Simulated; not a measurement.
## Current against voltage: 1,4-phenylene with amine and nitrile ends, between Au atomic chains

Wanted: I(V), the voltage drop and T(E, V).

Method: DFT PBE, plane waves, PAW; relaxation of a junction, electrodes held but for their tips, in the first sound run; inputs show where later runs differ.

**1. The structure**

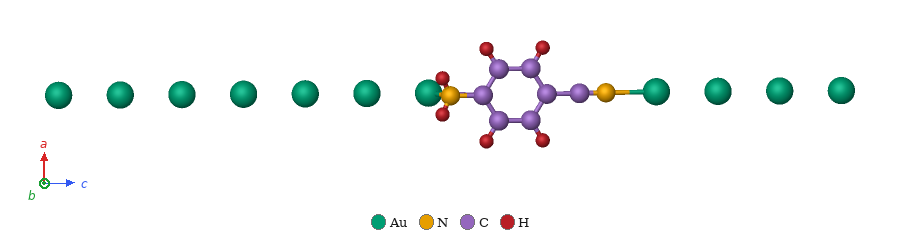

The starting structure, seen in part (gold teal, nitrogen orange, carbon purple, hydrogen red). Drawn is a stretch of 33 Å of the 88 Å that the atoms span along c, seen along the normal of the ac plane.

The cell holds 47 atoms: 32 Au, 2 N, 7 C and 6 H. Its edges and angles: a = 9.810 Å, b = 6.000 Å, c = 101.607 Å, α = 90.0°, β = 90.0°, γ = 90.0°. Electrodes: Au atomic chain; the apex atoms were set 9.607 Å apart; the free molecule is N#Cc1ccc(N)cc1. Regions: lower lead, 16 atoms (16 Au); bridge, 15 atoms (2 N, 7 C and 6 H); upper lead, 16 atoms (16 Au). Vacuum lies along a, b and c.

**2. Relaxing the junction**

The bridge and the electrodes' tips relax, while 28 atoms stay at the lead's spacing, so that the ends still repeat as a lead. The cutoff is set under the files' recommended one to save time.

Input file input.yaml:

```yaml
crystal:
  lattice:
    - [9.81, 0.0, 0.0]
    - [0.0, 6.0, 0.0]
    - [0.0, 0.0, 101.6067817756]
  atoms:
    - { symbol: Au, position: [0.500000024, 0.361368691, 0.0] }
    - { symbol: Au, position: [0.500000024, 0.361368691, 0.025588843] }
    - { symbol: Au, position: [0.500000024, 0.361368691, 0.051177686] }
    - { symbol: Au, position: [0.500000024, 0.361368691, 0.076766529] }
    - { symbol: Au, position: [0.500000024, 0.361368691, 0.102355373] }
    - { symbol: Au, position: [0.500000024, 0.361368691, 0.127944216] }
    - { symbol: Au, position: [0.500000024, 0.361368691, 0.153533059] }
    - { symbol: Au, position: [0.500000024, 0.361368691, 0.179121902] }
    - { symbol: Au, position: [0.500000024, 0.361368691, 0.204710745] }
    - { symbol: Au, position: [0.500000024, 0.361368691, 0.230299588] }
    - { symbol: Au, position: [0.500000024, 0.361368691, 0.255888431] }
    - { symbol: Au, position: [0.500000024, 0.361368691, 0.281477274] }
    - { symbol: Au, position: [0.500000024, 0.361368691, 0.307066118] }
    - { symbol: Au, position: [0.500000024, 0.361368691, 0.332654961] }
    - { symbol: Au, position: [0.500000024, 0.361368691, 0.358243804] }
    - { symbol: Au, position: [0.500000024, 0.361368691, 0.383832647] }
    - { symbol: "N", position: [0.499999865, 0.589588334, 0.391989891] }
    - { symbol: C, position: [0.499999902, 0.566411016, 0.405593142] }
    - { symbol: C, position: [0.388804887, 0.542281715, 0.412273539] }
    - { symbol: C, position: [0.388358445, 0.505572135, 0.425651225] }
    - { symbol: C, position: [0.499999991, 0.487983365, 0.432399526] }
    - { symbol: C, position: [0.611641473, 0.505572472, 0.425651219] }
    - { symbol: C, position: [0.611194957, 0.542281416, 0.412273521] }
    - { symbol: C, position: [0.499999993, 0.450040277, 0.446100659] }
    - { symbol: "N", position: [0.500000004, 0.419550205, 0.457200475] }
    - { symbol: H, position: [0.577974558, 0.638631309, 0.388501397] }
    - { symbol: H, position: [0.422025078, 0.638631022, 0.388501385] }
    - { symbol: H, position: [0.301136456, 0.551870912, 0.407097134] }
    - { symbol: H, position: [0.300464609, 0.489418591, 0.430671697] }
    - { symbol: H, position: [0.699535391, 0.489419522, 0.430671699] }
    - { symbol: H, position: [0.698863359, 0.551870111, 0.407097093] }
    - { symbol: Au, position: [0.500000024, 0.361368691, 0.478381275] }
    - { symbol: Au, position: [0.500000024, 0.361368691, 0.503970118] }
    - { symbol: Au, position: [0.500000024, 0.361368691, 0.529558961] }
    - { symbol: Au, position: [0.500000024, 0.361368691, 0.555147804] }
    - { symbol: Au, position: [0.500000024, 0.361368691, 0.580736647] }
    - { symbol: Au, position: [0.500000024, 0.361368691, 0.60632549] }
    - { symbol: Au, position: [0.500000024, 0.361368691, 0.631914333] }
    - { symbol: Au, position: [0.500000024, 0.361368691, 0.657503177] }
    - { symbol: Au, position: [0.500000024, 0.361368691, 0.68309202] }
    - { symbol: Au, position: [0.500000024, 0.361368691, 0.708680863] }
    - { symbol: Au, position: [0.500000024, 0.361368691, 0.734269706] }
    - { symbol: Au, position: [0.500000024, 0.361368691, 0.759858549] }
    - { symbol: Au, position: [0.500000024, 0.361368691, 0.785447392] }
    - { symbol: Au, position: [0.500000024, 0.361368691, 0.811036235] }
    - { symbol: Au, position: [0.500000024, 0.361368691, 0.836625078] }
    - { symbol: Au, position: [0.500000024, 0.361368691, 0.862213922] }
kpoints:
  mp_grid: { grid: [1, 1, 1] }
scf:
  occupations: { method: fermi_dirac, width: 0.1 }
hamiltonian:
  xc: pbe
relax:
  constraints:
    - { sites: [0, 1, 2, 3, 4, 5, 6, 7, 8, 9, 10, 11, 12, 13, 33, 34, 35, 36, 37, 38, 39, 40, 41, 42, 43, 44, 45, 46] }
  f_tol: 0.07
  max_steps: 30
basis:
  ecutwfc: "340 eV"
```

Run with:

```
dft run input.yaml --threads 8 --pin off --max-ram 16384MiB --backend cpu --events-out ev --progress --plain --runs-dir out
```

Numbers of over 12 decimals in the logs are rounded to 6 here.

Output:

```text
Warning: the atoms were moved onto the symmetric positions of the space group found under crystal.symmetry.tolerance 1.0e-5 (fractional; no operation is sought that the atoms, as they stand in a round, miss by more than twice it, and no atom is moved by as much as it), and the run uses the moved positions. Before a round's move an operation carried an atom to 6.58e-6 Å from where it should land, the largest such dist [...]
Warning: basis.ecutwfc = 340 eV is below the records' recommended 420 eV, and the density's cutoff is lower with it unless basis.ecutrho_ratio is high enough to keep the records' density cutoff: compare with a run at a higher cutoff
Engine: dft, aarch64-unknown-linux-gnu
Pseudopotentials: kind: paw
Pseudopotential: Au, paw, valence charge 19, recommended cutoff 420 eV (normal), Au.paw
Pseudopotential: N, paw, valence charge 5, recommended cutoff 420 eV (normal), N.paw
Pseudopotential: C, paw, valence charge 4, recommended cutoff 420 eV (normal), C.paw
Pseudopotential: H, paw, valence charge 1, recommended cutoff 420 eV (normal), H.paw
Functional definition: PBE
  parameter kappa = 0.804
  parameter beta = 0.066725
  exchange = pbe_x(kappa = kappa, mu = beta*pi^2/3)
  correlation = pbe_c(beta = beta)
Crystal: 47 atoms, lattice volume = 5980.575 Å³
Basis set: ecut = 340 eV, 84911 PW (Γ), exchange–correlation on 120×80×1250 points (8 copies of the dense FFT grid, shifted against one another)
Bands: 392, of which v1, the nominal top of the filled ones, is band 326 counted from 1 (325 counted from 0)
Symmetry: 2 space group operations
Space group: Pm (ITA 6), of the structure as read, at distance tolerance 1.8e-4 Å
k-points: 1
Non-local potential: Au, projectors of the file, l = 0: 3, l = 1: 2, l = 2: 2, l = 3: 1
Non-local potential: N, projectors of the file, l = 0: 2, l = 1: 2, l = 2: 1
Non-local potential: C, projectors of the file, l = 0: 2, l = 1: 2, l = 2: 1
Non-local potential: H, projectors of the file, l = 0: 2, l = 1: 1
PAW form: soft (Blöchl's): semilocal exchange-correlation on the pseudo side does not see the compensation charge
PAW one-centre angular grid: Au, 590 points (default); XC on 64 Gauss nodes
PAW one-centre angular grid: N, 110 points (default); XC on 64 Gauss nodes
PAW one-centre angular grid: C, 110 points (default); XC on 64 Gauss nodes
PAW one-centre angular grid: H, 110 points (default); XC on 64 Gauss nodes
Initial density: superposition of atomic densities (neutral atoms: chi_scale 0, normalization atom), corrected by the library's trained network
Initial wavefunctions: pseudopotential atomic-orbital guess
Functional: x = pbe(κ = 0.804, μ = 0.219515), c = pbe(β = 0.066725)
SCF iter   1: F=—  HF=-423345.024310 eV  |F-HF|=—  |Δ(HF+E_count)|=         —  Δρ=6.86e-3  dr2=2.37e2  ethr=1.77e-3  ⟨swp⟩=9.0  Hψ=1766  notcnv=0  defer=22
preconditioner: auto → LDOS  [metal: Δε(μ)=0.220 eV  Ē_g=6.885 eV  σ=0.100 eV  W_gap=0.46  n_scr=670 (ndim 8)  ℏωp=9.5 eV  f_vac=0.749  D(μ)=33.40/eV (n_scr^D=82)  β→1.0]
SCF iter   2: F=—  HF=-423346.458968 eV  |F-HF|=—  |Δ(HF+E_count)|=    1.43e0  Δρ=1.72e-2  dr2=5.14e2  ethr=1.77e-3  ⟨swp⟩=3.0  Hψ=872  notcnv=0  defer=50
SCF iter   3: F=—  HF=-423344.125487 eV  |F-HF|=—  |Δ(HF+E_count)|=    2.33e0  Δρ=1.03e-2  dr2=2.07e2  ethr=1.77e-3  ⟨swp⟩=3.0  Hψ=466  notcnv=0  defer=44
SCF iter   4: F=—  HF=-423343.136891 eV  |F-HF|=—  |Δ(HF+E_count)|=   9.89e-1  Δρ=4.12e-3  dr2=5.29e1  ethr=1.77e-3  ⟨swp⟩=2.0  Hψ=465  notcnv=0  defer=44
SCF iter   5: F=—  HF=-423343.020454 eV  |F-HF|=—  |Δ(HF+E_count)|=   1.16e-1  Δρ=2.43e-3  dr2=1.63e1  ethr=1.77e-3  ⟨swp⟩=1.0  Hψ=348  notcnv=0  defer=44
SCF iter   6: F=—  HF=-423342.967348 eV  |F-HF|=—  |Δ(HF+E_count)|=   5.31e-2  Δρ=9.83e-4  dr2=1.12e0  ethr=1.77e-3  ⟨swp⟩=1.0  Hψ=451  notcnv=0  defer=44
SCF iter   7: F=—  HF=-423342.966859 eV  |F-HF|=—  |Δ(HF+E_count)|=   4.90e-4  Δρ=7.04e-4  dr2=6.22e-1  ethr=1.71e-4  ⟨swp⟩=2.0  Hψ=351  notcnv=0  defer=46
SCF iter   8: F=—  HF=-423342.958754 eV  |F-HF|=—  |Δ(HF+E_count)|=   8.11e-3  Δρ=4.71e-4  dr2=3.67e-1  ethr=9.54e-5  ⟨swp⟩=2.0  Hψ=348  notcnv=0  defer=46
SCF iter   9: F=—  HF=-423342.955310 eV  |F-HF|=—  |Δ(HF+E_count)|=   3.44e-3  Δρ=2.11e-4  dr2=5.18e-2  ethr=5.63e-5  ⟨swp⟩=1.0  Hψ=451  notcnv=0  defer=46
SCF iter  10: F=—  HF=-423342.955463 eV  |F-HF|=—  |Δ(HF+E_count)|=   1.53e-4  Δρ=1.54e-4  dr2=1.95e-2  ethr=7.95e-6  ⟨swp⟩=2.0  Hψ=358  notcnv=0  defer=46
SCF iter  11: F=—  HF=-423342.955299 eV  |F-HF|=—  |Δ(HF+E_count)|=   1.64e-4  Δρ=8.07e-5  dr2=4.39e-3  ethr=3.00e-6  ⟨swp⟩=2.0  Hψ=347  notcnv=0  defer=46
SCF iter  12: F=—  HF=-423342.955311 eV  |F-HF|=—  |Δ(HF+E_count)|=   1.19e-5  Δρ=4.54e-5  dr2=7.22e-4  ethr=6.74e-7  ⟨swp⟩=2.0  Hψ=371  notcnv=0  defer=46
SCF iter  13: F=—  HF=-423342.955328 eV  |F-HF|=—  |Δ(HF+E_count)|=   1.67e-5  Δρ=2.12e-5  dr2=1.00e-4  ethr=1.11e-7  ⟨swp⟩=2.0  Hψ=402  notcnv=0  defer=46
SCF iter  14: F=-423342.955316 eV  HF=-423342.955337 eV  |F-HF|=2.02e-5  |Δ(HF+E_count)|=   8.92e-6  Δρ=1.17e-5  dr2=2.96e-5  ethr=1.53e-8  ⟨swp⟩=3.0  Hψ=1128  notcnv=0
SCF 1 converged in 14 iterations: F = -423342.955316 eV  dr2 = 2.96e-5
  greatest PAW one-centre occupation: 1.001 electrons in one spin orbital (limit 2), on the Au atom at site 31 (counted from 0), in its partial waves of l = 0
relax step   1: F+E_penalty+E_count = -423342.95531648 eV  Δ(F+E_penalty+E_count) = +0.000e0 eV  max|allowed force component| = 2.130e1 eV/Å  Δτ_max = 0.0000 Å  (14 SCF iters, dr2 threshold 1.00e-4 eV, accepted)
Initial density: handed on by an earlier stage of this run
Initial wavefunctions: those handed on with the density
iter 1 solved again at ethr=4.17e-4 eV; its pass at ethr=3.10e-3 eV (dr2=2.72e0 eV) is discarded
SCF iter   1: F=—  HF=-423349.146066 eV  |F-HF|=—  |Δ(HF+E_count)|=         —  Δρ=5.06e-3  dr2=2.77e0  ethr=4.17e-4  ⟨swp⟩=1.0  Hψ=1751  notcnv=0  defer=30
preconditioner: auto → LDOS  [insulator: Δε(μ)=0.263 eV  Ē_g=6.552 eV  σ=0.100 eV  W_gap=0.54  n_scr=670 (ndim 8)  ℏωp=9.5 eV  f_vac=0.747  D(μ)=39.01/eV (n_scr^D=110)  ε∞_Penn≈3.1  β→1.0]
SCF iter   2: F=—  HF=-423349.034423 eV  |F-HF|=—  |Δ(HF+E_count)|=   1.12e-1  Δρ=3.05e-3  dr2=8.42e-1  ethr=4.17e-4  ⟨swp⟩=3.0  Hψ=1356  notcnv=0  defer=43
SCF iter   3: F=—  HF=-423348.869786 eV  |F-HF|=—  |Δ(HF+E_count)|=   1.65e-1  Δρ=8.94e-4  dr2=8.07e-2  ethr=1.29e-4  ⟨swp⟩=3.0  Hψ=895  notcnv=0  defer=43
SCF iter   4: F=—  HF=-423348.854814 eV  |F-HF|=—  |Δ(HF+E_count)|=   1.50e-2  Δρ=2.29e-4  dr2=5.30e-3  ethr=1.24e-5  ⟨swp⟩=3.0  Hψ=801  notcnv=0  defer=31
[...]
SCF iter   5: F=—  HF=-423352.397890 eV  |F-HF|=—  |Δ(HF+E_count)|=   1.06e-3  Δρ=5.96e-5  dr2=2.70e-4  ethr=7.16e-7  ⟨swp⟩=3.0  Hψ=444  notcnv=0  defer=40
SCF iter   6: F=—  HF=-423352.397950 eV  |F-HF|=—  |Δ(HF+E_count)|=   5.92e-5  Δρ=2.13e-5  dr2=3.16e-5  ethr=4.13e-8  ⟨swp⟩=3.0  Hψ=556  notcnv=0  defer=40
SCF iter   7: F=—  HF=-423352.397800 eV  |F-HF|=—  |Δ(HF+E_count)|=   1.49e-4  Δρ=7.93e-6  dr2=4.36e-6  ethr=4.84e-9  ⟨swp⟩=3.0  Hψ=654  notcnv=0  defer=40
SCF iter   8: F=—  HF=-423352.397801 eV  |F-HF|=—  |Δ(HF+E_count)|=   6.21e-7  Δρ=2.56e-6  dr2=5.48e-7  ethr=6.68e-10  ⟨swp⟩=3.0  Hψ=556  notcnv=0  defer=40
SCF iter   9: F=—  HF=-423352.397801 eV  |F-HF|=—  |Δ(HF+E_count)|=   4.25e-7  Δρ=1.05e-6  dr2=1.52e-7  ethr=1.53e-11  ⟨swp⟩=5.0  Hψ=1221  notcnv=0
SCF iter  10: F=-423352.397802 eV  HF=-423352.397802 eV  |F-HF|=5.30e-9  |Δ(HF+E_count)|=   1.19e-7  Δρ=5.66e-7  dr2=5.07e-8  ethr=1.53e-11  ⟨swp⟩=4.0  Hψ=1054  notcnv=0
SCF 22 converged in 10 iterations: F = -423352.397802 eV  dr2 = 5.07e-8
relax step  22: F+E_penalty+E_count = -423352.39780152 eV  Δ(F+E_penalty+E_count) = -2.273e-3 eV  max|allowed force component| = 5.009e-2 eV/Å  Δτ_max = 0.1464 Å  (10 SCF iters, accepted)
SCF converged after 10 iterations
Free energy (F): -423352.397802 eV
Harris-Foulkes:  -423352.397802 eV  (|F-HF|=5.30e-9)
Internal energy: -423351.134787 eV  (E = F + TS)
E sigma→0 (E₀):  -423351.766294 eV
Entropy (-TS):   -1.263014 eV (-26.873 meV/atom)
Fermi energy:    -3.530937 eV
--- Per-component energies (eV) ---
  E_band       = -20357.618352
  E_kinetic    = 20354.149369
  E_local      = -327894.893096  (includes V_loc(G=0)·N_el)
  E_nonlocal   = 2682.837060
  E_hartree    = 152784.534473
  E_xc         = -7734.728025
  E_vxc        = -9337.680714  (∫ρ·V_xc dr)
  E_paw        = -311601.739980  (= ΣΔE_a)
  E_vpaw       = -11731.192465  (= ΣTr[D̂ρ^β])
  E_aug_tail   = 0.106535  (compensation charges beyond the density's cutoff)
  E_ewald      = 48058.598876
  E_smearing   = -1.263014  (= −TS)
  E_closure    = 0.000000  (closes the sum)
  Σ components = -423352.397802   (vs F -423352.397802, Δ=0.00e0)
--- Forces (eV/Å), atoms counted from 1 ---
  atom   1  Au     0.00000000    -0.00002941     0.47652155
  atom   2  Au     0.00000000     0.00009012    -0.42136514
  atom   3  Au     0.00000000    -0.00001718     0.11471414
  atom   4  Au     0.00000000    -0.00018117    -0.01971992
  atom   5  Au     0.00000000     0.00000347    -0.01319667
  atom   6  Au     0.00000000     0.00048611     0.02972546
  atom   7  Au     0.00000000     0.00044188    -0.04313908
  atom   8  Au     0.00000000    -0.00172238     0.04757122
  atom   9  Au     0.00000000    -0.00302912    -0.04043554
  atom  10  Au     0.00000000     0.00676762     0.02054688
  atom  11  Au     0.00000000     0.01547064    -0.00469071
  atom  12  Au     0.00000000    -0.01831913    -0.09067261
  atom  13  Au     0.00000000    -0.11029641     0.24362201
  atom  14  Au     0.00000000     0.10922907     0.04596249
  atom  15  Au     0.00000000     0.00519568     0.00412389
  atom  16  Au     0.00000000     0.00497679    -0.01198403
  atom  17  N      0.00000000    -0.01738493    -0.01525712
  atom  18  C      0.00000000     0.01305991     0.02114299
  atom  19  C      0.00777867    -0.00239901    -0.01009015
  atom  20  C     -0.00651948    -0.00169819     0.00638805
  atom  21  C      0.00000000    -0.02561542     0.01329292
  atom  22  C      0.00651948    -0.00169819     0.00638805
  atom  23  C     -0.00777867    -0.00239901    -0.01009015
  atom  24  C      0.00000000     0.05008813    -0.01938615
  atom  25  N      0.00000000    -0.04050608     0.00301481
  atom  26  H     -0.00181779    -0.00143193     0.00278403
  atom  27  H      0.00181779    -0.00143193     0.00278403
  atom  28  H      0.00334281    -0.00241959     0.00416970
  atom  29  H      0.00565312     0.00156472     0.00069693
  atom  30  H     -0.00565312     0.00156472     0.00069693
  atom  31  H     -0.00334281    -0.00241959     0.00416970
  atom  32  Au     0.00000000     0.02943565     0.01007994
  atom  33  Au     0.00000000    -0.02678257    -0.01443296
  atom  34  Au     0.00000000     0.10058424    -0.02527484
  atom  35  Au     0.00000000    -0.11529733    -0.28704508
  atom  36  Au     0.00000000     0.02629139     0.14035134
  atom  37  Au     0.00000000     0.01552343    -0.04040676
  atom  38  Au     0.00000000    -0.00309749     0.01481438
  atom  39  Au     0.00000000    -0.00405557     0.01622455
  atom  40  Au     0.00000000     0.00058023    -0.03528598
  atom  41  Au     0.00000000     0.00112760     0.03919192
  atom  42  Au     0.00000000    -0.00015984    -0.03051807
  atom  43  Au     0.00000000    -0.00026449     0.01604327
  atom  44  Au     0.00000000     0.00003343     0.01676971
  atom  45  Au     0.00000000     0.00003438    -0.11220031
  atom  46  Au     0.00000000     0.00001667     0.41971934
  atom  47  Au     0.00000000    -0.00001936    -0.47628268
  max |Σ_I F_I| component: 1.09e-4 eV/Å
--- Relaxed structure (22 steps of the walk, 21 accepted, 0 SCFs on fresh bases) ---
  F+E_penalty+E_count = -423352.39780152 eV   max|allowed force component| = 5.009e-2 eV/Å
  atoms:
    - { symbol: Au, position: [0.5, 0.361368691, 0.0] }
    - { symbol: Au, position: [0.5, 0.361368691, 0.025589] }
    - { symbol: Au, position: [0.5, 0.361368691, 0.051178] }
    - { symbol: Au, position: [0.5, 0.361368691, 0.076767] }
    - { symbol: Au, position: [0.5, 0.361368691, 0.102355] }
    - { symbol: Au, position: [0.5, 0.361368691, 0.127944216] }
    - { symbol: Au, position: [0.5, 0.361368691, 0.153533] }
    - { symbol: Au, position: [0.5, 0.361368691, 0.179122] }
    - { symbol: Au, position: [0.5, 0.361368691, 0.204711] }
    - { symbol: Au, position: [0.5, 0.361368691, 0.230300] }
    - { symbol: Au, position: [0.5, 0.361368691, 0.255888431] }
    - { symbol: Au, position: [0.5, 0.361368691, 0.281477] }
    - { symbol: Au, position: [0.5, 0.361368691, 0.307066] }
    - { symbol: Au, position: [0.5, 0.361368691, 0.332655] }
    - { symbol: Au, position: [0.5, 0.154084, 0.355412] }
    - { symbol: Au, position: [0.5, 0.300545, 0.379041] }
    - { symbol: N, position: [0.5, 0.508625, 0.398980] }
    - { symbol: C, position: [0.5, 0.440701, 0.412315] }
    - { symbol: C, position: [0.376616, 0.406714, 0.419089] }
    - { symbol: C, position: [0.376287, 0.350878, 0.432352] }
    - { symbol: C, position: [0.5, 0.325177, 0.439295] }
    - { symbol: C, position: [0.623713, 0.350878, 0.432352] }
    - { symbol: C, position: [0.623384, 0.406714, 0.419089] }
    - { symbol: C, position: [0.5, 0.281873, 0.453088] }
    - { symbol: N, position: [0.5, 0.254367, 0.464466] }
    - { symbol: H, position: [0.584623, 0.598183, 0.396452] }
    - { symbol: H, position: [0.415377, 0.598183, 0.396452] }
    - { symbol: H, position: [0.279960, 0.428689, 0.413907] }
    - { symbol: H, position: [0.279748, 0.329802, 0.437534] }
    - { symbol: H, position: [0.720252, 0.329802, 0.437534] }
    - { symbol: H, position: [0.720040, 0.428689, 0.413907] }
    - { symbol: Au, position: [0.5, 0.200705, 0.484222] }
    - { symbol: Au, position: [0.5, 0.105222, 0.508628] }
    - { symbol: Au, position: [0.5, 0.361368691, 0.529559] }
    - { symbol: Au, position: [0.5, 0.361368691, 0.555148] }
    - { symbol: Au, position: [0.5, 0.361368691, 0.580737] }
    - { symbol: Au, position: [0.5, 0.361368691, 0.606325] }
    - { symbol: Au, position: [0.5, 0.361368691, 0.631914333] }
    - { symbol: Au, position: [0.5, 0.361368691, 0.657503177] }
    - { symbol: Au, position: [0.5, 0.361368691, 0.68309202] }
    - { symbol: Au, position: [0.5, 0.361368691, 0.708681] }
    - { symbol: Au, position: [0.5, 0.361368691, 0.734270] }
    - { symbol: Au, position: [0.5, 0.361368691, 0.759858549] }
    - { symbol: Au, position: [0.5, 0.361368691, 0.785447392] }
    - { symbol: Au, position: [0.5, 0.361368691, 0.811036235] }
    - { symbol: Au, position: [0.5, 0.361368691, 0.836625078] }
    - { symbol: Au, position: [0.5, 0.361368691, 0.862214] }
```

Wall time 13 min (8 threads of Arm Neoverse N1, shared host); peak memory 4.8 GiB.

(Continued in part 2 of 3.)

[Logs are printed without paths, hosts, clocks, repeated set-up lines and the standing remarks that a program may print on its own settings, such as how far it seeks lower states.]

[Hosts, paths, dates, database ids (printed as entryN), source tags and the programs' standing remarks are cut or masked in the printed files.]
